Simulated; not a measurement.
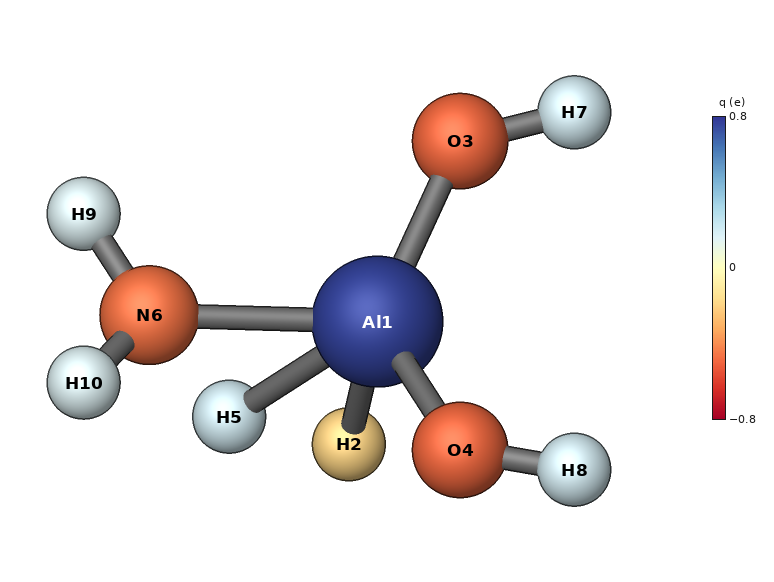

Atoms are coloured by their Mulliken charges. Geometry: start. Level of theory: RKS PBE0-D4/def2-SVP.

Give the Mulliken charges atom by atom.

| atom | value (e) |
| --- | --- |
| Al1 | 0.76 |
| H2 | −0.19 |
| O3 | −0.48 |
| O4 | −0.48 |
| H5 | 0.19 |
| N6 | −0.46 |
| H7 | 0.18 |
| H8 | 0.19 |
| H9 | 0.15 |
| H10 | 0.15 |

Mulliken values depend strongly on the basis set and can even reverse the polarity of a bond.

Run time: the PBE0-D4/def2-SVP run behind this (10 atoms in its input) took 35 s of wall time on 4 threads of Arm Neoverse V2. The host was shared, and the program was a development build.
